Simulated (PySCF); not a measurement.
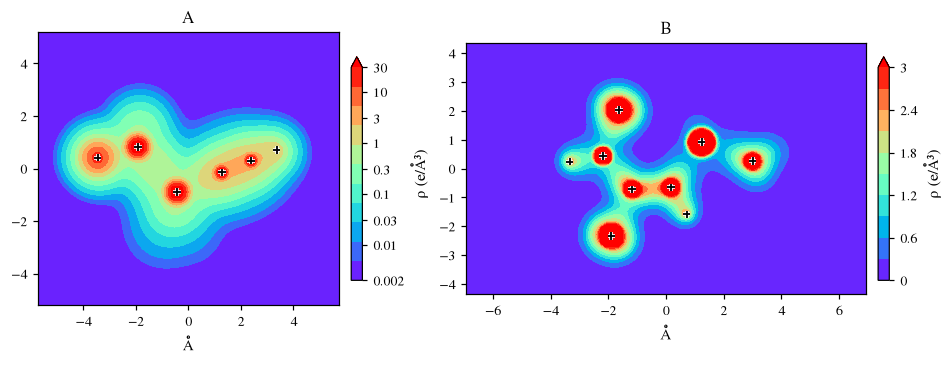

The total electron density of 2 systems, each on a plane through atoms (crosses mark nuclei in the plane).

Method: wB97X-D/def2-SVPD, SCF density, gas phase (PySCF 2.14.0).

System 1: C4H7BCl2Si (SMILES C=C[SiH2]/C=C(/Cl)BCl), the plane of atoms Si3, C4 and C5. Geometry: GFN2-xTB.

```xyz
15

C    -3.1714   -0.1214   -0.0132
C    -2.0485    0.1417   -0.6626
Si   -0.3767   -0.6440   -0.2819
C     0.7724    0.8376   -0.0125
C     2.0683    0.8103    0.3153
Cl    2.8762    2.3618    0.5311
B     2.9769   -0.4220    0.5300
Cl    2.3363   -1.9662    0.3161
H    -3.1952   -0.8173    0.8099
H    -4.1153    0.3387   -0.2637
H    -2.0929    0.8494   -1.4836
H     0.0496   -1.4161   -1.4534
H    -0.4932   -1.4440    0.9386
H     0.3067    1.8100   -0.1272
H     4.1024   -0.3105    0.8353
```

System 2: C2H4F3PSi2, the plane of atoms C2, Si3 and Si5. Geometry: GFN2-xTB.

```yaml
atoms:
  - { symbol: C, position_ang: [0.3364, 2.6041, 0.8715] }
  - { symbol: C, position_ang: [0.1088, 1.5987, 0.2490] }
  - { symbol: Si, position_ang: [-0.3320, 0.0361, -0.6513] }
  - { symbol: P, position_ang: [-2.3344, -0.7780, -0.0182] }
  - { symbol: Si, position_ang: [1.3830, -1.4393, -0.3391] }
  - { symbol: F, position_ang: [1.6866, -1.9363, 1.1410] }
  - { symbol: F, position_ang: [1.2742, -2.8086, -1.1395] }
  - { symbol: F, position_ang: [2.7952, -0.8861, -0.8133] }
  - { symbol: H, position_ang: [0.5494, 3.4874, 1.4033] }
  - { symbol: H, position_ang: [-0.4593, 0.3969, -2.0756] }
  - { symbol: H, position_ang: [-2.0680, -0.7435, 1.3429] }
  - { symbol: H, position_ang: [-2.9387, 0.4679, 0.0034] }
```

> Which map belongs to which system?

Panel A is system 2, C2H4F3PSi2: the plane holds C, Si, F and H. C–C (1.20 Å): ρ is about 2.7 e/Å³ halfway. Panel B is system 1, C4H7BCl2Si: the plane holds C, Si, Cl, B and H. C–C (1.34 Å): the density is about 2.3 e/Å³ at the midpoint.

Of two timed runs behind this (TDDFT wB97X-D/def2-SVPD; inputs of 12 to 15 atoms), the shorter took 97 s of wall time and the longer 1.9 min, on one thread of Arm Neoverse N1. The hosts were shared with other jobs.
